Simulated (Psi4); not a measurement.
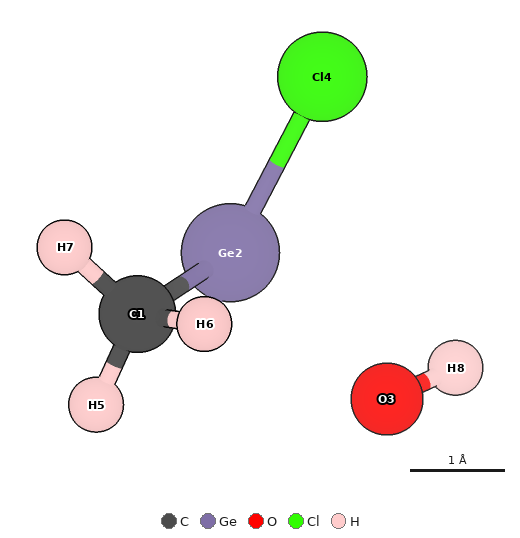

Figure 1. The structure as given in the input (ball-and-stick view, seen at a tilt; atoms are numbered from 1 in the order of the input). Sticks mark near contacts.

**Single-point calculation, with input and output: CH₄ClGeO (part 1 of 2)**

The run: single-point calculation of CH₄ClGeO, multiplicity 2. Method and program: MP3/6-31G*, UHF (Psi4 1.11).

A bond length was changed on purpose from its optimised value.

**The input (calc.py)**
```python
import psi4

psi4.set_memory(2200000000)
psi4.set_num_threads(1)
psi4.core.set_output_file('run.log', False)

with open('ch4clgeo.xyz') as f:
    atoms = ''.join(f.readlines()[2:])
mol = psi4.geometry('0 2\n' + atoms + 'symmetry c1')

psi4.set_options({
    'basis': '6-31G*',
    'reference': 'uhf',
    'puream': True,
    'e_convergence': 1e-09,
    'd_convergence': 1e-08,
    'scf_type': 'pk',
    'num_frozen_docc': 16,
    'maxiter': 100,
    'mp_type': 'conv',
})

energy_value = psi4.energy("mp3", molecule=mol)
print(f'mp3 energy: {energy_value:.10f} Eh')
for k, v in sorted(psi4.core.scalar_variables().items()):
    print(f'{k:45s} {v:18.10f}')
```

**File ch4clgeo.xyz**
```
8
CH4ClGeO
C     -0.342823     1.520425    -0.228087
Ge    -1.074323    -0.268175     0.090513
O      0.714600    -1.504600     0.880000
Cl    -1.659923    -1.146775    -1.821587
H      0.006677     1.937725     0.715913
H      0.494077     1.407925    -0.919787
H     -1.107623     2.161525    -0.663087
H      0.584600    -2.453200     0.797100
```

Machine: 1 thread of AMD EPYC (Zen 5), 32 GiB of memory available, shared host.

Run as:
```bash
python calc.py
```

**What the program printed**
```
=> Loading Basis Set <=

    Name: 6-31G*
    Role: ORBITAL
    Keyword: BASIS

         ---------------------------------------------------------
                                   SCF
                              UHF Reference
                        1 Threads,   2098 MiB Core
         ---------------------------------------------------------

  ==> Geometry <==

    Molecular point group: c1
    Full point group: C1

    Geometry (in Angstrom), charge = 0, multiplicity = 2:

       Center              X                  Y                   Z               Mass
    ------------   -----------------  -----------------  -----------------  -----------------
         C            0.580897167237     1.965144442241     0.096502309238    12.000000000000
         GE          -0.150602832763     0.176544442241     0.415102309238    73.921177761000
         O            1.638320167237    -1.059880557759     1.204589309238    15.994914619570
         CL          -0.736202832763    -0.702055557759    -1.496997690762    34.968852682000
         H            0.930397167237     2.382444442241     1.040502309238     1.007825032230
         H            1.417797167237     1.852644442241    -0.595197690762     1.007825032230
         H           -0.183902832763     2.606244442241    -0.338497690762     1.007825032230
         H            1.508320167237    -2.008480557759     1.121689309238     1.007825032230

  Running in c1 symmetry.

  Rotational constants: A =      0.13873  B =      0.08661  C =      0.06200 [cm^-1]
  Rotational constants: A =   4159.06610  B =   2596.59782  C =   1858.57323 [MHz]
  Nuclear repulsion =  339.881612283033803

  Charge       = 0
  Multiplicity = 2
  Electrons    = 67
  Nalpha       = 34
  Nbeta        = 33

  ==> Algorithm <==

  SCF Algorithm Type is PK.
  DIIS enabled.
  MOM disabled.
  Fractional occupation disabled.
  Guess Type is SAD.
  Energy threshold   = 1.00e-09
  Density threshold  = 1.00e-08
  Integral threshold = 1.00e-12

  ==> Primary Basis <==

  Basis Set: 6-31G*
    Blend: 6-31G*
    Number of shells: 40
    Number of basis functions: 86
    Number of Cartesian functions: 92
    Spherical Harmonics?: true
    Max angular momentum: 2

  ==> Integral Setup <==

  Using in-core PK algorithm.
   Calculation information:
      Number of atoms:                   8
      Number of AO shells:              40
      Number of primitives:            116
      Number of atomic orbitals:        92
      Number of basis functions:        86

      Integral cutoff                 1.00e-12
      Number of threads:                 1

  Performing in-core PK
  Using 13998822 doubles for integral storage.
  We computed 282917 shell quartets total.
  Whereas there are 336610 unique shell quartets.

  ==> DiskJK: Disk-Based J/K Matrices <==

    J tasked:                  Yes
    K tasked:                  Yes
    wK tasked:                  No
    Memory [MiB]:             1573
    Schwarz Cutoff:          1E-12

  Minimum eigenvalue in the overlap matrix is 1.9472270045E-02.
  Reciprocal condition number of the overlap matrix is 4.1127369177E-03.
    Using symmetric orthogonalization.

  ==> Pre-Iterations <==

  SCF Guess: Superposition of Atomic Densities via on-the-fly atomic UHF (no occupation information).

   -------------------------
    Irrep   Nso     Nmo
   -------------------------
     A         86      86
   -------------------------
    Total      86      86
   -------------------------

  ==> Iterations <==

                        Total Energy        Delta E     RMS |[F,P]|

   @UHF iter SAD: -2644.36554164542940   -2.64437e+03   0.00000e+00
   @UHF iter   1: -2648.51254488107816   -4.14700e+00   2.68010e-02 DIIS/ADIIS
   @UHF iter   2: -2649.12987711304913   -6.17332e-01   1.97887e-02 DIIS/ADIIS
   @UHF iter   3: -2649.58315746137941   -4.53280e-01   1.48932e-03 DIIS/ADIIS
   @UHF iter   4: -2649.58976445127655   -6.60699e-03   2.98743e-04 DIIS/ADIIS
   @UHF iter   5: -2649.59102596776029   -1.26152e-03   1.91354e-04 DIIS/ADIIS
   @UHF iter   6: -2649.59182897618211   -8.03008e-04   1.40857e-04 DIIS/ADIIS
   @UHF iter   7: -2649.59248496862256   -6.55992e-04   1.34750e-04 DIIS/ADIIS
   @UHF iter   8: -2649.59281479092806   -3.29822e-04   1.28028e-04 DIIS/ADIIS
   @UHF iter   9: -2649.59399449488001   -1.17970e-03   1.24408e-04 DIIS/ADIIS
   @UHF iter  10: -2649.59603584513980   -2.04135e-03   8.83559e-05 DIIS
   @UHF iter  11: -2649.59599852587553    3.73193e-05   7.37641e-05 DIIS
   @UHF iter  12: -2649.59659740151892   -5.98876e-04   6.22864e-05 DIIS
   @UHF iter  13: -2649.59630676016513    2.90641e-04   7.01654e-05 DIIS
   @UHF iter  14: -2649.59668817703641   -3.81417e-04   1.73833e-05 DIIS
   @UHF iter  15: -2649.59669680767274   -8.63064e-06   1.87939e-05 DIIS
   @UHF iter  16: -2649.59671205610402   -1.52484e-05   1.10436e-05 DIIS
   @UHF iter  17: -2649.59671008176474    1.97434e-06   1.54291e-05 DIIS
   @UHF iter  18: -2649.59672031692708   -1.02352e-05   6.89891e-06 DIIS
   @UHF iter  19: -2649.59672142168984   -1.10476e-06   5.80777e-06 DIIS
   @UHF iter  20: -2649.59672247356184   -1.05187e-06   1.92277e-06 DIIS
   @UHF iter  21: -2649.59672262995718   -1.56395e-07   6.08322e-07 DIIS
   @UHF iter  22: -2649.59672264769824   -1.77411e-08   2.41973e-07 DIIS
   @UHF iter  23: -2649.59672264932624   -1.62800e-09   8.83929e-08 DIIS
   @UHF iter  24: -2649.59672264952451   -1.98270e-10   3.26245e-08 DIIS
   @UHF iter  25: -2649.59672264954497   -2.04636e-11   1.58381e-08 DIIS
   @UHF iter  26: -2649.59672264955088   -5.91172e-12   7.60492e-09 DIIS
  Energy and wave function converged.

  ==> Post-Iterations <==

   @Spin Contamination Metric:   1.950140966E-01
   @S^2 Expected:                7.500000000E-01
   @S^2 Observed:                9.450140966E-01
   @S   Expected:                5.000000000E-01
   @S   Observed:                5.000000000E-01

    Orbital Energies [Eh]
    ---------------------

    Alpha Occupied:

       1A   -405.297547     2A   -104.801128     3A    -52.231024
       4A    -46.321793     5A    -46.320430     6A    -46.319170
       7A    -20.599980     8A    -11.241688     9A    -10.541095
      10A     -8.009869    11A     -8.006854    12A     -8.006123
      13A     -7.257260    14A     -5.233081    15A     -5.229344
      16A     -5.224460    17A     -1.684804    18A     -1.682900
      19A     -1.678711    20A     -1.677773    21A     -1.676219
      22A     -1.333069    23A     -1.079092    24A     -0.971250
      25A     -0.683305    26A     -0.635004    27A     -0.590356
      28A     -0.588061    29A     -0.568759    30A     -0.516609
      31A     -0.495768    32A     -0.464990    33A     -0.456300
      34A     -0.351771

    Alpha Virtual:

      35A      0.081778    36A      0.126455    37A      0.164356
      38A      0.208663    39A      0.260339    40A      0.265543
      41A      0.283517    42A      0.333602    43A      0.357217
      44A      0.389058    45A      0.417116    46A      0.553102
      47A      0.593099    48A      0.601011    49A      0.638883
      50A      0.670163    51A      0.695090    52A      0.711583
      53A      0.802782    54A      0.841586    55A      0.867433
      56A      0.905164    57A      1.022252    58A      1.113066
      59A      1.147471    60A      1.148758    61A      1.162622
      62A      1.171261    63A      1.202115    64A      1.226052
      65A      1.256633    66A      1.265009    67A      1.281829
      68A      1.411066    69A      1.443101    70A      1.503983
      71A      1.716184    72A      1.992015    73A      2.012185
      74A      2.050049    75A      2.072453    76A      2.098774
      77A      2.204925    78A      2.411858    79A      2.567249
      80A      2.568831    81A      2.805565    82A      3.799563
      83A      3.834996    84A      3.840558    85A      3.941802
      86A      3.945591

    Beta Occupied:

       1A   -405.296608     2A   -104.800625     3A    -52.230281
       4A    -46.321210     5A    -46.320205     6A    -46.318509
       7A    -20.571600     8A    -11.238877     9A    -10.540560
      10A     -8.008490    11A     -8.006531    12A     -8.005315
      13A     -7.254715    14A     -5.230830    15A     -5.228621
      16A     -5.222426    17A     -1.684126    18A     -1.681952
      19A     -1.677326    20A     -1.676545    21A     -1.675001
      22A     -1.234515    23A     -1.074526    24A     -0.962861
      25A     -0.656953    26A     -0.608777    27A     -0.584557
      28A     -0.582784    29A     -0.488340    30A     -0.479657
      31A     -0.458802    32A     -0.455925    33A     -0.349730

    Beta Virtual:

      34A      0.011339    35A      0.130353    36A      0.140548
      37A      0.170384    38A      0.220483    39A      0.265282
      40A      0.272955    41A      0.293503    42A      0.351754
      43A      0.365628    44A      0.385720    45A      0.422049
      46A      0.558823    47A      0.600951    48A      0.606100
      49A      0.665387    50A      0.678210    51A      0.699641
      52A      0.724802    53A      0.806317    54A      0.845723
      55A      0.871262    56A      0.907612    57A      1.032655
      58A      1.125671    59A      1.152455    60A      1.159129
      61A      1.166388    62A      1.173786    63A      1.213359
      64A      1.249626    65A      1.265115    66A      1.280285
      67A      1.324476    68A      1.423995    69A      1.470170
      70A      1.507314    71A      1.752066    72A      2.004153
      73A      2.019050    74A      2.063103    75A      2.120587
      76A      2.155492    77A      2.253942    78A      2.422919
      79A      2.570468    80A      2.571794    81A      2.825650
      82A      3.805893    83A      3.839258    84A      3.846119
      85A      3.943788    86A      3.948708

    Final Occupation by Irrep:
              A
    DOCC [    33 ]
    SOCC [     1 ]
    NA   [    34 ]
    NB   [    33 ]

  @UHF Final Energy: -2649.59672264955088

   => Energetics <=

    Nuclear Repulsion Energy =            339.8816122830338031
    One-Electron Energy =               -4364.2533002780492097
    Two-Electron Energy =                1374.7749653454645795
    Total Energy =                      -2649.5967226495504292

  UHF NO Occupations:
  HONO-2 :   32  A 1.9987766
  HONO-1 :   33  A 1.9008529
  HONO-0 :   34  A 1.0000000
  LUNO+0 :   35  A 0.0991471
  LUNO+1 :   36  A 0.0012234
  LUNO+2 :   37  A 0.0007825
  LUNO+3 :   38  A 0.0004382

Computation Completed

Properties will be evaluated at   0.000000,   0.000000,   0.000000 [a0]

Properties computed using the SCF density matrix

 Multipole Moments:

 ------------------------------------------------------------------------------------
     Multipole            Electronic (a.u.)      Nuclear  (a.u.)        Total (a.u.)
 ------------------------------------------------------------------------------------

 L = 1.  Multiply by 2.5417464519 to convert [e a0] to [Debye]
 Dipole X            :         -5.6693312            5.5365521           -0.1327791
 Dipole Y            :         -2.9583754            3.5132893            0.5549139
 Dipole Z            :          1.8117563           -1.3633661            0.4483902
 Magnitude           :                                                    0.7256814

 ------------------------------------------------------------------------------------

	total time  =          1 seconds =       0.02 minutes
 MINTS: Wrapper to libmints.
```

Run time: the Psi4 run behind this (8 atoms in its input) took 8.1 s of wall time on one thread of AMD EPYC 9R45 (Zen 5). The machine was shared with other jobs, which can slow a run.
